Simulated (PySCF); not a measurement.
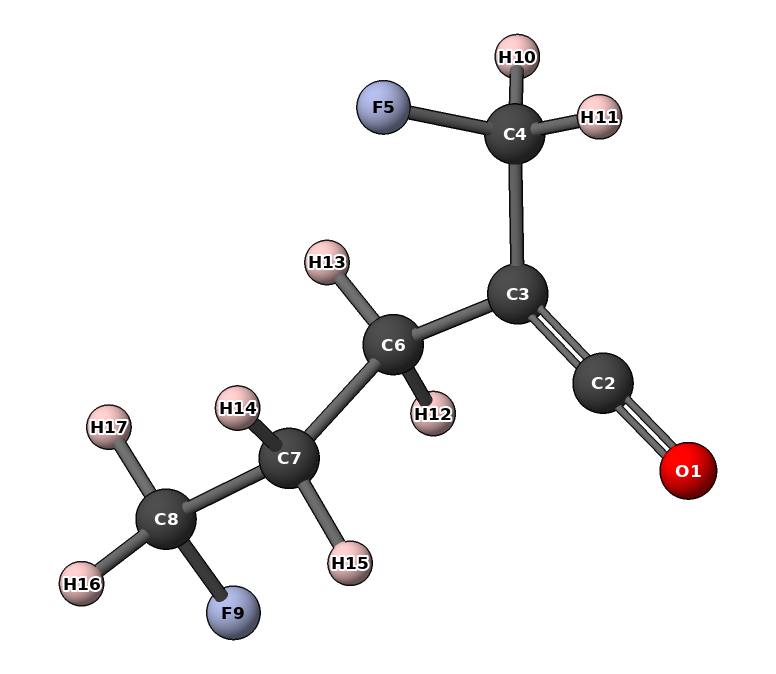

The questions are on isotropic NMR shieldings of the F atoms. Geometry: a frame of a GFN2-xTB molecular-dynamics simulation, not a minimum. Properties computed with GIAO PBE0/pcSseg-1 NMR shielding, non-relativistic, gas phase (PySCF 2.14.0).

List the isotropic NMR shieldings of the F atoms.

| atom | σ (ppm) |
| --- | --- |
| F5 | 386.4 |
| F9 | 407.4 |

Cost: the PBE0/pcSseg-1 NMR shielding run behind this (17 atoms in its input) took 81 s of wall time on one thread (processor not recorded).
